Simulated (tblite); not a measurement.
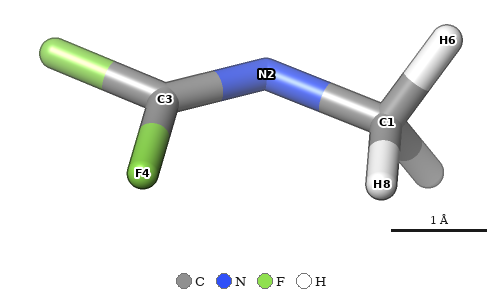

*The input geometry (stick view, seen at a tilt; atoms are numbered from 1 in the order of the input).*

# Frequency calculation of C₂H₃F₂N

C₂H₃F₂N, computed with GFN2-xTB, R-SCC (tblite 0.8.0).

The geometry was optimised with GFN2-xTB.

## The input (script.py)
```python
"""GFN2-xTB harmonic vibrations"""
import json
import numpy as np
from tblite.interface import Calculator
from tblite.interface import symbols_to_numbers
from ase.data import atomic_masses

symbols = list(map(str, np.loadtxt("start.xyz", skiprows=2, usecols=0, dtype=str, ndmin=1)))
numbers = np.array(symbols_to_numbers(symbols))
positions = np.loadtxt("start.xyz", skiprows=2, usecols=(1, 2, 3), ndmin=2) / 0.52917721

calc = Calculator("GFN2-xTB", numbers, positions, charge=0, uhf=0)
calc.set("verbosity", 0)
calc.set("accuracy", 0.01)
sp = calc.singlepoint()
h = 0.005  # bohr
n = positions.size
H, D = np.zeros((n, n)), np.zeros((n, 3))
for a in range(n):
    g, d = [], []
    for sign in (1, -1):
        x = positions.ravel().copy()
        x[a] += sign * h
        calc.update(x.reshape(-1, 3))
        y = calc.singlepoint()
        g.append(y.get('gradient').ravel())
        d.append(y.get('dipole'))
    H[a], D[a] = (g[0] - g[1]) / (2 * h), (d[0] - d[1]) / (2 * h)
mass = np.repeat(atomic_masses[numbers], 3)
H = (H + H.T) / 2 / np.sqrt(np.outer(mass, mass))
# project out translations and rotations
com = positions - atomic_masses[numbers] @ positions / atomic_masses[numbers].sum()
T = [np.tile(v, len(numbers)) for v in np.eye(3)] + [np.cross(com, v).ravel() for v in np.eye(3)]
U, sv, _ = np.linalg.svd((np.array(T) * np.sqrt(mass)).T)
Q = U[:, (sv > 1e-3 * sv.max()).sum():]
w, V = np.linalg.eigh(Q.T @ H @ Q)
freq = np.sign(w) * np.sqrt(np.abs(w)) * 5140.487
inten = (((Q @ V).T / np.sqrt(mass)) @ D) ** 2
inten = inten.sum(axis=1) * 974.88
print(f"E = {sp.get('energy'):.8f} Eh, max gradient {np.abs(sp.get('gradient')).max():.2e} Eh/bohr")
print("mode   frequency/cm^-1   IR/(km/mol)")
for i, (v, s) in enumerate(zip(freq, inten), 1):
    print(f"{i:4d} {v:14.2f} {s:14.3f}")
zpe = freq[freq > 0].sum() / 2 / 219474.63
print(f"imaginary modes: {(freq < -10).sum()}, zero-point energy {zpe:.6f} Eh = {zpe * 27.211386:.4f} eV")
out = {k: np.asarray(sp.get(k)).tolist() for k in ("energy", "gradient", "charges", "dipole", "orbital-energies", "orbital-occupations")}
out.update(symbols=symbols, positions=(positions * 0.529177210903).tolist(), frequencies=freq.tolist(), intensities=inten.tolist(), zpe=zpe)
json.dump(out, open("results.json", "w"))
```

## File start.xyz
```
8

C     -0.825827    -0.287333     0.647521
N      0.408797     0.400567     0.419986
C      1.011599     0.402336    -0.648533
F      0.683971    -0.203996    -1.802057
F      2.142409     1.041872    -0.830771
H     -1.556632     0.453783     0.968958
H     -0.664244    -0.981247     1.471538
H     -1.200063    -0.825972    -0.226652
```

Run on 1 thread of Intel Xeon @ 2.70GHz, 189 GiB of memory available, shared host.

Run as:
```bash
python script.py
```

## Log
```
E = -18.18618499 Eh, max gradient 1.62e-05 Eh/bohr
mode   frequency/cm^-1   IR/(km/mol)
   1         131.85          0.918
   2         212.26          8.037
   3         262.27          1.353
   4         464.80         11.587
   5         568.54          5.148
   6         583.55         57.665
   7         841.35         52.830
   8        1056.16        305.513
   9        1084.69          1.067
  10        1151.37         42.042
  11        1165.37        183.845
  12        1388.23          0.214
  13        1446.31          7.044
  14        1461.88         12.479
  15        1863.40        371.580
  16        2965.32         34.117
  17        3007.14          6.343
  18        3019.21          6.796
imaginary modes: 0, zero-point energy 0.051655 Eh = 1.4056 eV
```

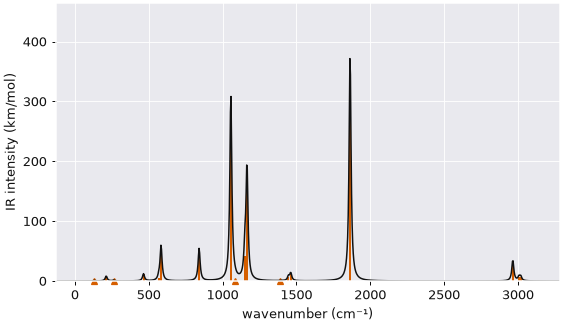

*Harmonic infrared spectrum, unscaled: sticks (degenerate modes added up, dark ones marked on the axis) with a Lorentzian envelope of 16 cm⁻¹ full width, scaled to the tallest stick.*

18 modes from 132 to 3019 cm⁻¹, none imaginary. The strongest line is at 1863 cm⁻¹ (372 km/mol).

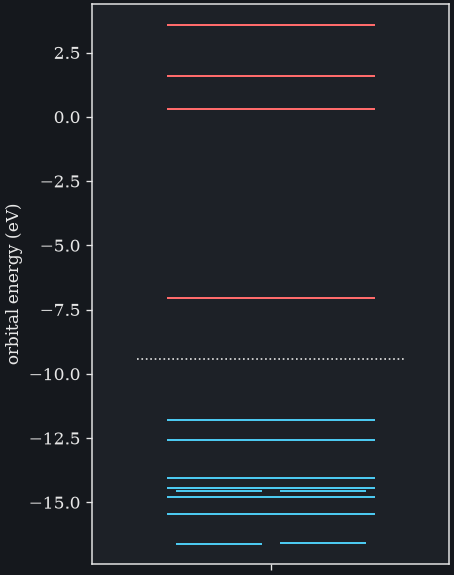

*Orbital energies near the frontier; the dotted line parts filled from empty levels, and levels within 0.02 eV of each other stand side by side.*

Highest filled −11.80 eV, lowest empty −7.03 eV, 4.77 eV apart.

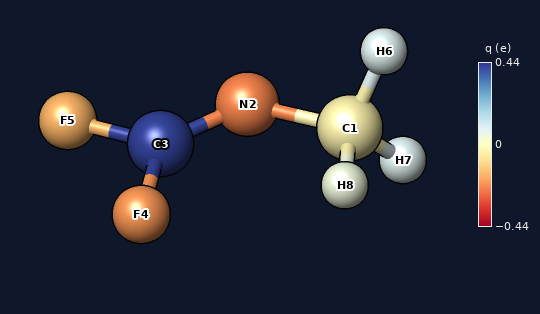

*Mulliken charges, as the colour of each atom (ball-and-stick view, seen at a tilt; atoms are numbered from 1 in the order of the input).*

By element: C −0.03 to +0.42, N −0.23, F −0.20 to −0.16 and H +0.05 to +0.08 e.

## Results in brief

- outcome: converged
- total energy: −18.186185 hartree
- basis functions: 23
- largest force: 0.001 eV/Å
- HOMO: −11.80 eV
- LUMO: −7.03 eV
- zero-point energy: 0.051655 hartree
- dipole moment: 2.33 D
- wavenumbers, lowest and highest: 132 and 3019 cm⁻¹
- peak memory: 0.066 GiB

The tblite run behind this (8 atoms in its input) took 0.5 s on one thread of Intel Xeon at 2.7 GHz. The machine was shared, so the time is rough.
